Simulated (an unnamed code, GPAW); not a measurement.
# Screening of a field by 1T-FeCl2 under 1T-NiSe2, AC

Aim: the dipole that a field along the normal induces in 1T-FeCl2 under 1T-NiSe2, AC.

Main program and level: GPAW 26.7.0 and the unnamed code; unnamed-code plane waves; layer without images along its normal, relaxation of atoms and in-plane cell, with D3(BJ) dispersion; PAW set soft_1, in the first sound run; inputs show where later runs differ.

### Step 1. The structure

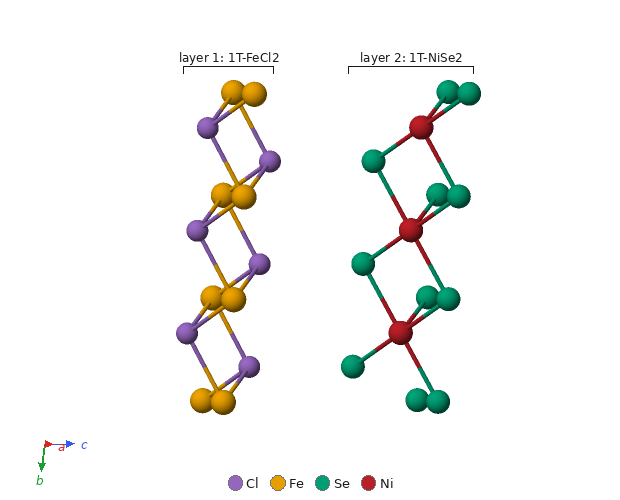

The starting structure, seen from the side, with the c axis across the page (chlorine purple, iron orange, selenium teal, nickel red). 1×3×1 cells are drawn. Bonds to atoms that aren't drawn are left out. Some periodic images of atoms are drawn too.

The cell holds 6 atoms: 2 Cl, 1 Fe, 2 Se and 1 Ni. Its edges and angles: a = 3.525 Å, b = 3.525 Å, c = 23.513 Å, α = 90.0°, β = 90.0°, γ = 120.0°. Regions: layer 1: 1T-FeCl2, 3 atoms (2 Cl and 1 Fe); layer 2: 1T-NiSe2, 3 atoms (2 Se and 1 Ni). Vacuum lies along c.

### Step 2. Relaxation

The atoms are relaxed first, since the surface dipole, and with it the work function, follows the positions of the outer layers.

File input.yaml:

```yaml
crystal:
  lattice:
    - [3.525, 0.0, 0.0]
    - [-1.7625, 3.0527395483, 0.0]
    - [0.0, 0.0, 23.5132139106]
  atoms:
    - { symbol: Cl, position: [0.6666666667, 0.3333333333, 0.3402342202] }
    - { symbol: Fe, position: [0.0, 0.0, 0.3864152716], spin: 4.0 }
    - { symbol: Cl, position: [0.3333333333, 0.6666666667, 0.4325963229] }
    - { symbol: Se, position: [0.3333333333, 0.6666666667, 0.5644370833] }
    - { symbol: Ni, position: [0.6666666667, 0.3333333333, 0.6121014315] }
    - { symbol: Se, position: [0.0, 0.0, 0.6597657798] }
  periodic: [true, true, false]
magnetization:
  spin_polarized: true
kpoints:
  mp_grid: { grid: [9, 9, 1] }
hamiltonian:
  xc: pbe
  dispersion: d3bj
  pseudopotentials: { kind: paw, paw: { folder: soft_1 } }
scf:
  occupations: { method: fermi_dirac, width: 0.05 }
relax:
  f_tol: 0.01
  max_steps: 90
  cell: {}
```

Launch:

```
> dft run input.yaml --threads 4 --pin off --max-ram 8192MiB --backend cpu --events-out ev --progress --plain --runs-dir out
```

Numbers of over 12 decimals in the logs are rounded to 6 here.

Log:

```text
Warning: crystal.periodic: the lattice vector that does not repeat stood 0.000° off the slab's normal, 23.513 Å along it as the deck builds it. The run solves the slab on a vector along the normal, 38.826 Å long, with every atom where it was (on the deck's vector they left 16.00 Å outside them, and the widest stretch free of ions among them is 3.10 Å). A fractional position that the run reports is one of the run's ce [...]
crystal.periodic: the lattice vector that does not repeat stood 0.000° off the slab's normal, 23.513 Å along it as the deck builds it. The run solves the slab on a vector along the normal, 38.826 Å long, with every atom where it was (on the deck's vector they left 16.00 Å outside them, and the widest stretch free of ions among them is 3.10 Å). A fractional position that the run reports is one of the run's cell, which [...]
Engine: dft, x86_64-unknown-linux-gnu
Pseudopotentials: kind: paw
Pseudopotential: Cl, paw, valence charge 7, recommended cutoff 420 eV (normal), soft_1/Cl.paw
Pseudopotential: Fe, paw, valence charge 16, recommended cutoff 420 eV (normal), soft_1/Fe.paw
Pseudopotential: Se, paw, valence charge 16, recommended cutoff 420 eV (normal), soft_1/Se.paw
Pseudopotential: Ni, paw, valence charge 18, recommended cutoff 420 eV (normal), soft_1/Ni.paw
Functional definition: PBE
  parameter kappa = 0.804
  parameter beta = 0.066725
  exchange = pbe_x(kappa = kappa, mu = beta*pi^2/3)
  correlation = pbe_c(beta = beta)
Crystal: 6 atoms, lattice volume = 417.808 Å³
Basis set: ecut = 420 eV, 8091 PW (Γ), exchange–correlation on 48×48×540 points (8 copies of the dense FFT grid, shifted against one another)
Bands: 51, of which v1, the nominal top of the filled ones, is band 40 counted from 1 (39 counted from 0)
Symmetry: 6 space group operations
Space group: P3m1 (ITA 156), of the structure as read, at distance tolerance 7.5e-5 Å
Magnetic group: BNS 156.49 (UNI 1279), of the structure as read, at distance tolerance 7.5e-5 Å
k-points: 12 of 81 (time reversal used)
Non-local potential: Cl, projectors of the file, l = 0: 2, l = 1: 2, l = 2: 1
Non-local potential: Fe, projectors of the file, l = 0: 3, l = 1: 2, l = 2: 3, l = 3: 1
Non-local potential: Se, projectors of the file, l = 0: 2, l = 1: 2, l = 2: 3, l = 3: 1
Non-local potential: Ni, projectors of the file, l = 0: 3, l = 1: 2, l = 2: 3, l = 3: 1
PAW form: soft (Blöchl's): semilocal exchange-correlation on the pseudo side does not see the compensation charge
PAW one-centre angular grid: Cl, 110 points (default); XC on 64 Gauss nodes
PAW one-centre angular grid: Fe, 590 points (default); XC on 64 Gauss nodes
PAW one-centre angular grid: Se, 590 points (default); XC on 64 Gauss nodes
PAW one-centre angular grid: Ni, 590 points (default); XC on 64 Gauss nodes
Initial density: superposition of atomic densities (neutral atoms: chi_scale 0, normalization atom)
Starting moments: Σ|m| = 4 μB on 1 of 6 sites
Initial wavefunctions: pseudopotential atomic-orbital guess
Functional: x = pbe(κ = 0.804, μ = 0.219515), c = pbe(β = 0.066725)
iter 1 solved again at ethr=2.92e-3 eV; its pass at ethr=3.10e-3 eV (dr2=2.34e0 eV) is discarded
SCF iter   1: F=—  HF=-23418.903132 eV  |F-HF|=—  |Δ(HF+E_count)|=         —  Δρ=1.04e-2 (↑1.02e-2 ↓1.04e-2)  dr2=2.29e0  dr2_m=6.72e-2  M=4.116 μB ∫|m|=4.131 μB  β_m=0.30  ethr=2.92e-3  ⟨swp⟩=1.6  Hψ=9498  notcnv=0
Mixer restart at iter 1: flushing history
preconditioner: auto → LDOS  [metal: Δε(μ)=0.031 eV  Ē_g=10.380 eV  σ=0.050 eV  W_gap=0.15  n_scr=42 (ndim 8)  ℏωp=12.1 eV  f_vac=0.718  D(μ)=4.18/eV (n_scr^D=16)]
spin=Collinear: LDOS preconditioning applied to the charge; magnetization (m = ρ↑ − ρ↓) channel mixes plain (no charge-response kernel on spin).
SCF iter   2: F=—  HF=-23419.564718 eV  |F-HF|=—  |Δ(HF+E_count)|=   6.62e-1  Δρ=7.28e-3 (↑7.14e-3 ↓7.28e-3)  dr2=1.02e0  dr2_m=2.85e-2  M=4.063 μB ∫|m|=4.080 μB  β_m=0.51  ethr=2.86e-3  ⟨swp⟩=3.5  Hψ=2324  notcnv=0  defer=34
SCF iter   3: F=—  HF=-23420.552400 eV  |F-HF|=—  |Δ(HF+E_count)|=   9.88e-1  Δρ=5.67e-3 (↑5.67e-3 ↓3.27e-3)  dr2=1.51e-1  dr2_m=3.69e-2  M=3.956 μB ∫|m|=3.969 μB  β_m=0.75  ethr=1.27e-3  ⟨swp⟩=4.2  Hψ=2763  notcnv=0  defer=76
SCF iter   4: F=—  HF=-23420.751450 eV  |F-HF|=—  |Δ(HF+E_count)|=         —  Δρ=1.04e-2 (↑9.08e-3 ↓1.04e-2)  dr2=1.29e0  dr2_m=2.13e-2  M=3.833 μB ∫|m|=3.856 μB  β_m=0.75  ethr=1.89e-4  ⟨swp⟩=4.1  Hψ=3159  notcnv=0  defer=86
SCF iter   5: F=—  HF=-23420.974431 eV  |F-HF|=—  |Δ(HF+E_count)|=   2.23e-1  Δρ=1.40e-2 (↑1.36e-2 ↓1.40e-2)  dr2=2.05e0  dr2_m=6.74e-3  M=3.989 μB ∫|m|=4.000 μB  β_m=0.36  ethr=1.89e-4  ⟨swp⟩=5.1  Hψ=3450  notcnv=0  defer=89
SCF iter   6: F=—  HF=-23420.646283 eV  |F-HF|=—  |Δ(HF+E_count)|=   3.28e-1  Δρ=3.58e-3 (↑3.48e-3 ↓3.58e-3)  dr2=1.23e-1  dr2_m=6.92e-4  M=3.913 μB ∫|m|=3.935 μB  β_m=0.69  ethr=1.89e-4  ⟨swp⟩=4.1  Hψ=3086  notcnv=0  defer=87
SCF iter   7: F=—  HF=-23420.638334 eV  |F-HF|=—  |Δ(HF+E_count)|=   7.95e-3  Δρ=1.32e-3 (↑1.32e-3 ↓1.24e-3)  dr2=3.58e-2  dr2_m=2.44e-4  M=3.940 μB ∫|m|=3.960 μB  β_m=0.66  ethr=1.54e-4  ⟨swp⟩=3.2  Hψ=2491  notcnv=0  defer=87
SCF iter   8: F=—  HF=-23420.630084 eV  |F-HF|=—  |Δ(HF+E_count)|=   8.25e-3  Δρ=3.74e-4 (↑1.95e-4 ↓3.74e-4)  dr2=7.67e-4  dr2_m=1.38e-4  M=3.918 μB ∫|m|=3.942 μB  β_m=0.78  ethr=4.48e-5  ⟨swp⟩=3.0  Hψ=2633  notcnv=0  defer=87
SCF iter   9: F=—  HF=-23420.630617 eV  |F-HF|=—  |Δ(HF+E_count)|=   5.33e-4  Δρ=7.32e-5 (↑7.32e-5 ↓5.82e-5)  dr2=4.25e-5  dr2_m=4.40e-6  M=3.920 μB ∫|m|=3.945 μB  β_m=0.78  ethr=9.59e-7  ⟨swp⟩=3.1  Hψ=2712  notcnv=0  defer=90
SCF iter  10: F=—  HF=-23420.630641 eV  |F-HF|=—  |Δ(HF+E_count)|=   2.34e-5  Δρ=4.82e-5 (↑1.47e-5 ↓4.82e-5)  dr2=3.12e-5  dr2_m=2.46e-6  M=3.919 μB ∫|m|=3.944 μB  β_m=0.80  ethr=5.31e-8  ⟨swp⟩=3.0  Hψ=2528  notcnv=0  defer=90
SCF iter  11: F=—  HF=-23420.630642 eV  |F-HF|=—  |Δ(HF+E_count)|=   1.32e-6  Δρ=1.47e-5 (↑7.40e-6 ↓1.47e-5)  dr2=5.07e-6  dr2_m=3.69e-7  M=3.919 μB ∫|m|=3.945 μB  β_m=0.87  ethr=3.90e-8  ⟨swp⟩=2.1  Hψ=1552  notcnv=0  defer=90
SCF iter  12: F=—  HF=-23420.630642 eV  |F-HF|=—  |Δ(HF+E_count)|=   2.50e-7  Δρ=4.58e-6 (↑4.33e-6 ↓4.58e-6)  dr2=1.52e-6  dr2_m=1.15e-8  M=3.920 μB ∫|m|=3.945 μB  β_m=0.74  ethr=6.34e-9  ⟨swp⟩=3.0  Hψ=1988  notcnv=0  defer=90
SCF iter  13: F=—  HF=-23420.630642 eV  |F-HF|=—  |Δ(HF+E_count)|=   6.53e-8  Δρ=1.55e-6 (↑1.27e-6 ↓1.55e-6)  dr2=8.54e-8  dr2_m=1.69e-9  M=3.920 μB ∫|m|=3.945 μB  β_m=0.71  ethr=1.90e-9  ⟨swp⟩=2.3  Hψ=1589  notcnv=0  defer=90
[...]
SCF iter   2: F=—  HF=-23421.806843 eV  |F-HF|=—  |Δ(HF+E_count)|=   3.90e-5  Δρ=3.04e-5 (↑1.27e-5 ↓3.04e-5)  dr2=1.22e-4  dr2_m=7.03e-7  M=3.970 μB ∫|m|=3.993 μB  β_m=0.30  ethr=1.25e-8  ⟨swp⟩=3.6  Hψ=2722  notcnv=0
SCF iter   3: F=—  HF=-23421.806841 eV  |F-HF|=—  |Δ(HF+E_count)|=   1.72e-6  Δρ=1.41e-5 (↑7.95e-6 ↓1.41e-5)  dr2=1.13e-5  dr2_m=8.45e-8  M=3.971 μB ∫|m|=3.994 μB  β_m=0.28  ethr=1.25e-8  ⟨swp⟩=2.2  Hψ=1566  notcnv=0
SCF iter   4: F=—  HF=-23421.806841 eV  |F-HF|=—  |Δ(HF+E_count)|=   4.23e-7  Δρ=3.45e-6 (↑3.45e-6 ↓3.06e-6)  dr2=2.31e-7  dr2_m=4.89e-9  M=3.971 μB ∫|m|=3.994 μB  β_m=0.30  ethr=1.25e-8  ⟨swp⟩=1.4  Hψ=1235  notcnv=0
SCF iter   5: F=—  HF=-23421.806841 eV  |F-HF|=—  |Δ(HF+E_count)|=   2.95e-7  Δρ=3.15e-6 (↑2.08e-6 ↓3.15e-6)  dr2=1.39e-7  dr2_m=1.50e-8  M=3.971 μB ∫|m|=3.994 μB  β_m=0.45  ethr=2.89e-10  ⟨swp⟩=3.2  Hψ=2453  notcnv=0
SCF iter   6: F=—  HF=-23421.806841 eV  |F-HF|=—  |Δ(HF+E_count)|=   4.17e-7  Δρ=2.76e-6 (↑2.65e-6 ↓2.76e-6)  dr2=1.56e-7  dr2_m=1.58e-8  M=3.971 μB ∫|m|=3.994 μB  β_m=0.56  ethr=1.74e-10  ⟨swp⟩=2.7  Hψ=1987  notcnv=0
SCF iter   7: F=—  HF=-23421.806842 eV  |F-HF|=—  |Δ(HF+E_count)|=   3.07e-7  Δρ=1.76e-6 (↑1.47e-6 ↓1.76e-6)  dr2=3.74e-8  dr2_m=2.37e-9  M=3.971 μB ∫|m|=3.994 μB  β_m=0.51  ethr=1.74e-10  ⟨swp⟩=3.0  Hψ=2550  notcnv=0
SCF iter   8: F=—  HF=-23421.806842 eV  |F-HF|=—  |Δ(HF+E_count)|=   4.76e-9  Δρ=6.10e-7 (↑5.65e-7 ↓6.10e-7)  dr2=9.36e-9  dr2_m=2.64e-10  M=3.971 μB ∫|m|=3.994 μB  β_m=0.53  ethr=4.67e-11  ⟨swp⟩=3.1  Hψ=2299  notcnv=0
SCF iter   9: F=—  HF=-23421.806842 eV  |F-HF|=—  |Δ(HF+E_count)|=  6.98e-10  Δρ=5.35e-7 (↑4.21e-7 ↓5.35e-7)  dr2=7.83e-9  dr2_m=7.31e-11  M=3.971 μB ∫|m|=3.994 μB  β_m=0.49  ethr=1.17e-11  ⟨swp⟩=2.4  Hψ=1931  notcnv=0
SCF iter  10: F=—  HF=-23421.806842 eV  |F-HF|=—  |Δ(HF+E_count)|=   4.48e-9  Δρ=2.32e-7 (↑1.01e-7 ↓2.32e-7)  dr2=1.56e-9  dr2_m=3.62e-11  M=3.971 μB ∫|m|=3.994 μB  β_m=0.56  ethr=9.79e-12  ⟨swp⟩=2.6  Hψ=1770  notcnv=0
SCF iter  11: F=—  HF=-23421.806842 eV  |F-HF|=—  |Δ(HF+E_count)|=  9.06e-10  Δρ=9.20e-8 (↑2.92e-8 ↓9.20e-8)  dr2=2.52e-10  dr2_m=7.31e-12  M=3.971 μB ∫|m|=3.994 μB  β_m=0.72  ethr=1.95e-12  ⟨swp⟩=3.0  Hψ=1933  notcnv=0
SCF iter  12: F=—  HF=-23421.806842 eV  |F-HF|=—  |Δ(HF+E_count)|=  2.07e-10  Δρ=5.17e-8 (↑5.07e-8 ↓5.17e-8)  dr2=4.08e-11  dr2_m=1.17e-13  M=3.971 μB ∫|m|=3.994 μB  β_m=0.80  ethr=1.00e-12  ⟨swp⟩=2.1  Hψ=1678  notcnv=0
SCF iter  13: F=—  HF=-23421.806842 eV  |F-HF|=—  |Δ(HF+E_count)|=  1.53e-10  Δρ=3.25e-8 (↑3.25e-8 ↓2.73e-8)  dr2=4.66e-11  dr2_m=5.26e-13  M=3.971 μB ∫|m|=3.994 μB  β_m=0.57  ethr=1.00e-12  ⟨swp⟩=1.9  Hψ=1407  notcnv=0
SCF iter  14: F=—  HF=-23421.806842 eV  |F-HF|=—  |Δ(HF+E_count)|=  1.86e-10  Δρ=2.28e-8 (↑1.96e-8 ↓2.28e-8)  dr2=2.31e-11  dr2_m=1.02e-12  M=3.971 μB ∫|m|=3.994 μB  β_m=0.47  ethr=1.00e-12  ⟨swp⟩=1.4  Hψ=1300  notcnv=0
SCF iter  15: F=—  HF=-23421.806842 eV  |F-HF|=—  |Δ(HF+E_count)|=  3.27e-11  Δρ=7.72e-9 (↑3.93e-9 ↓7.72e-9)  dr2=1.80e-12  dr2_m=6.52e-14  M=3.971 μB ∫|m|=3.994 μB  β_m=0.58  ethr=1.00e-12  ⟨swp⟩=1.6  Hψ=1385  notcnv=0
SCF iter  16: F=—  HF=-23421.806842 eV  |F-HF|=—  |Δ(HF+E_count)|=  1.82e-11  Δρ=3.35e-8 (↑4.37e-9 ↓3.35e-8)  dr2=3.06e-11  dr2_m=1.14e-12  M=3.971 μB ∫|m|=3.994 μB  β_m=0.61  ethr=1.00e-12  ⟨swp⟩=1.3  Hψ=1323  notcnv=0
SCF iter  17: F=-23421.806842 eV  HF=-23421.806842 eV  |F-HF|=3.49e-10  |Δ(HF+E_count)|=  1.20e-10  Δρ=1.22e-8 (↑6.27e-9 ↓1.22e-8)  dr2=4.41e-12  dr2_m=1.09e-13  M=3.971 μB ∫|m|=3.994 μB  ethr=1.00e-12  ⟨swp⟩=5.8  Hψ=5688  notcnv=0
WARN: dispersion: an atom stands within reach of a switch of its C6 between two reference coordination numbers of its element: through that C6 alone, e_disp changes by 0.025 eV or more while the distances to its neighbours run over a stretch of 0.05 Å that contains this geometry (sites counted from 0 in the run's list of atoms or, in a supercell that it derives, in that cell's: here a list of 6) — site 1 (Fe): coordination number 5.274 (about 4.94 to 5.61 with every neighbour 0.05 Å farther or nearer), switch near 5.393 between the references 1.648 (weight 1.00) and 9.138 (weight 0.00), e_disp changing by some 0.13 eV. [rest of the remark cut]
SCF 10 converged in 17 iterations: F = -23421.806842 eV  dr2 = 4.41e-12
relax step  10: F+E_penalty+E_count = -23421.80684165 eV  Δ(F+E_penalty+E_count) = +6.663e-4 eV  max|allowed force component| = 2.275e-3 eV/Å  Δτ_max = 0.0000 Å  P = -0.017 N/m  Ω = 408.248 Å³  fix = [c, alpha, beta]  reactions: c -0.000 N/m  stress off target by 1.70e-2 N/m on what of the cell is left free  SCF on the basis re-selected at this cell (its energy is not comparable with the rows above)  (17 SCF iters)
basis re-selected at this cell: Δ(F+E_penalty+E_count) = +6.663e-4 eV, ΔP = -0.005 N/m vs the last step (what re-selecting the basis moved, of the pressure what is left beyond the Pulay correction that the steps carried, after the strain that the cell walked since its last selection, with what the two solves' SCF thresholds leave and, on support functions, any second-order correction that the steps lacked; it is no m [...]
SCF converged after 17 iterations
Magnetization: 3.9707 μB (41.9854 up, 38.0146 down)
Absolute magnetization: 3.9941 μB (∫|ρ↑−ρ↓|, with the PAW one-centre terms)
Spin contamination: 0.0326 ħ² per cell (⟨S²⟩ above its minimum at these occupations)
Per-site moments (μB) at R_I (Å): [(0.159484, 1.011788), (3.455505, 1.011788), (0.154631, 1.013692), (0.000237276, 0.979188), (0.00152424, 0.979188), (0.00132199, 0.979749)]
Free energy (F): -23421.806842 eV
Harris-Foulkes:  -23421.806842 eV  (|F-HF|=3.49e-10)
Internal energy: -23421.782780 eV  (E = F + TS)
E sigma→0 (E₀):  -23421.794811 eV
Entropy (-TS):   -0.024062 eV (-4.010 meV/atom)
Fermi energy:    -5.158051 eV
--- Per-component energies (eV) ---
  E_band       = -2706.087914
  E_kinetic    = 1188.899425
  E_local      = -349830.958783  (includes V_loc(G=0)·N_el)
  E_nonlocal   = -466.563739
  E_hartree    = 174202.952482
  E_xc         = -605.360032
  E_vxc        = -697.090232  (∫ρ·V_xc dr)
  E_paw        = -8618.196512  (= ΣΔE_a)
  E_vpaw       = -1306.278996  (= ΣTr[D̂ρ^β])
  E_aug_tail   = -0.000715  (compensation charges beyond the density's cutoff)
  E_ewald      = 160709.017065
  E_disp       = -1.571969  (pairwise vdW)
  E_smearing   = -0.024062  (= −TS)
  E_closure    = 0.000000  (closes the sum)
  Σ components = -23421.806842   (vs F -23421.806842, Δ=0.00e0)
--- Forces (eV/Å), atoms counted from 1 ---
  atom   1  Cl     0.00000000     0.00000000     0.00070362
  atom   2  Fe     0.00000000     0.00000000     0.00033525
  atom   3  Cl    -0.00000000    -0.00000000    -0.00227546
  atom   4  Se    -0.00000000    -0.00000000     0.00075086
  atom   5  Ni    -0.00000000    -0.00000000     0.00015639
  atom   6  Se     0.00000000     0.00000000     0.00032910
  max |Σ_I F_I| component: 2.35e-7 eV/Å
--- 2D stress c σ (N/m, compression-positive) ---
       -0.016955       0.000000      -0.000000
       -0.000000      -0.016955       0.000000
       -0.000000       0.000000      -0.000000
  P = ½ c Tr σ = -0.0170 N/m
--- Relaxed structure (9 steps of the walk, 9 accepted, 1 SCFs on fresh bases) ---
  F+E_penalty+E_count = -23421.80684165 eV   max|allowed force component| = 2.275e-3 eV/Å   (the final SCF, on the basis selected at the relaxed cell)
  cell:  # Å, volume = 408.2484 Å³
    - [3.484442, -3.0018972836614852e-18, 0]
    - [-1.742221, 3.017615, 0]
    - [0, 0, 38.826428]
  atoms:
    - { symbol: Cl, position: [0.666667, 0.333333, 0.186435] }
    - { symbol: Fe, position: [9.321911618857142e-18, 0, 0.222578] }
    - { symbol: Cl, position: [0.333333, 0.666667, 0.258928] }
    - { symbol: Se, position: [0.333333, 0.666667, 0.349577] }
    - { symbol: Ni, position: [0.666667, 0.333333, 0.382031] }
    - { symbol: Se, position: [-1.2226754096192176e-17, 0, 0.414551] }
```

Run time: 2.1 min. Hardware: 4 threads of Intel Xeon Platinum 8488C (Sapphire Rapids), shared host; peak memory 1.1 GiB.

Step by step:

```
step  energy less that of the first step (eV)  largest force component (eV/Å)  volume (Å³)
   1                                   0.0000                          2.8647       417.81
   2                                  -0.7098                          1.1127       418.21
   3                                  -1.0412                          1.6484       419.17
   4                                  -1.0489                          0.6418       427.17
   5                                  -1.1410                          0.3323       420.37
   6                                  -1.1737                          0.0964       411.33
   7                                  -1.1762                          0.0537       409.10
   8                                  -1.1768                          0.0299       408.01
   9                                  -1.1769                          0.0024       408.25
 10*                                  -1.1762                          0.0023       408.25
```

Relaxation steps marked * repeat the geometry before them on a plane-wave basis chosen anew for their cell, so energy and pressure can jump there.

The run keeps the 6 symmetry operations that it works with, so distortions that break them were not tested.

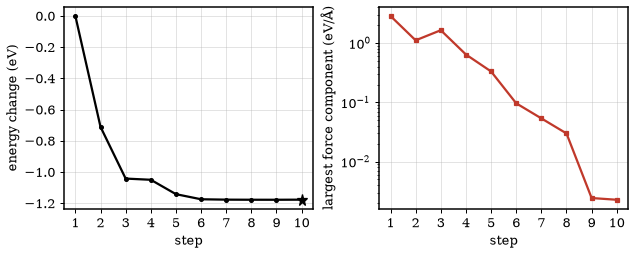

Energy and largest force along the relaxation. Stars mark steps on a basis chosen anew.

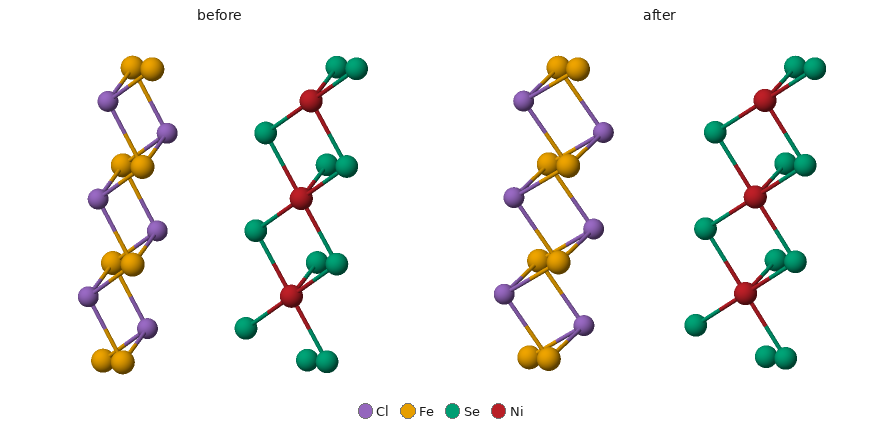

Before and after, at one scale. Bonds to atoms that aren't drawn are left out.

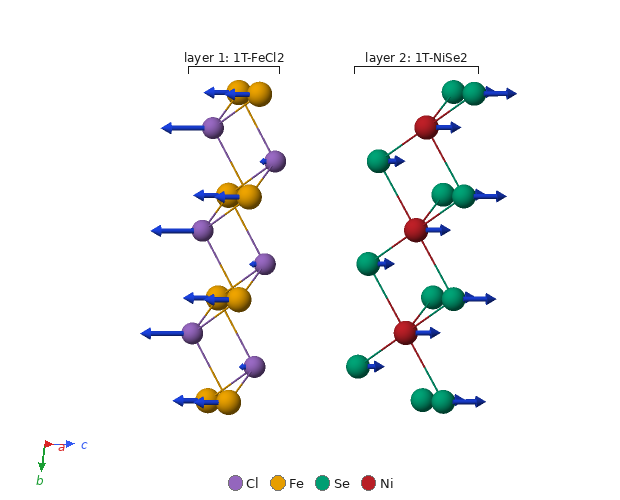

Displacements in the relaxation, exaggerated, measured against the changing cell; the longest in the cell stands for 0.76 Å. Bonds to atoms that aren't drawn are left out. 1×3×1 cells are drawn. Some periodic images of atoms are drawn too.

```
cell as run  before  after  change
      a (Å)   3.525  3.484  -1.2 %
      b (Å)   3.525  3.484  -1.2 %
```

The atoms that moved most (Å, along periodic axes as changes of fractional coordinates times the final cell, across vacuum about the mean position):

```
atom     dx     dy      dz  length
 Cl1  0.000  0.000  -0.761   0.761
 Se6  0.000  0.000   0.582   0.582
 Fe2  0.000  0.000  -0.444   0.444
 Ni5  0.000  0.000   0.440   0.440
 Se4  0.000  0.000   0.301   0.301
 Cl3  0.000  0.000  -0.118   0.118
```

Final coordinates:

```xyz
6
Lattice="3.4844 0.0000 0.0000 -1.7422 3.0176 0.0000 0.0000 0.0000 38.8264" Properties=species:S:1:pos:R:3
Cl    1.7422    1.0059    7.2386
Fe    0.0000    0.0000    8.6419
Cl    0.0000    2.0117   10.0532
Se    0.0000    2.0117   13.5728
Ni    1.7422    1.0059   14.8329
Se    0.0000    0.0000   16.0955
```

Numbers from this step:

```
free energy            : -23421.8068 eV
smearing term TS       : 0.02406 eV
magnetization          : 3.971 μB
absolute magnetization : 3.994 μB
site moments           : 0.1595, 3.456, 0.1546, 2.37e-4, 0.001524, 0.001322 μB
symmetry operations    : 6
```

Site moment by atom:

```
atom  site moment (μB)
 Cl1              0.16
 Fe2              3.46
 Cl3              0.15
 Se4              0.00
 Ni5              0.00
 Se6              0.00
```

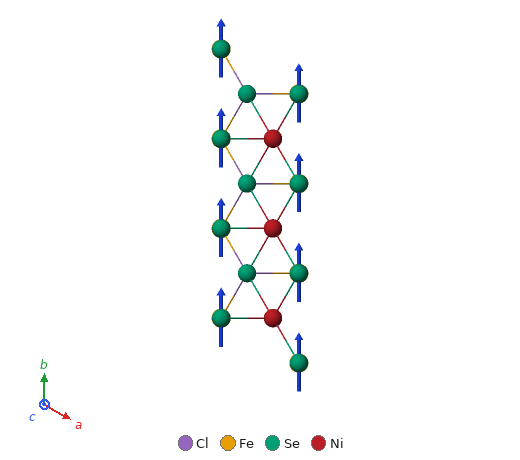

Site moment as arrows, the longest 3.46 μB. Up and down stand for the sign. Arrows give size and sign along the axis of quantisation, drawn up and down the page. Bonds to atoms that aren't drawn are left out. Cl lies hidden behind other atoms in this view. 1×3×1 cells are drawn. Some periodic images of atoms are drawn too.

The relaxation lowered the energy of the cell by 1.18 eV.

(Part 1 of 3 ends here.)

[Logs are printed without paths, hosts, clocks, repeated set-up lines and the standing remarks that a program may print on its own settings, such as how far it seeks lower states.]

[Hosts, paths, dates, database ids (printed as entryN), source tags and the programs' standing remarks are cut or masked in the printed files.]
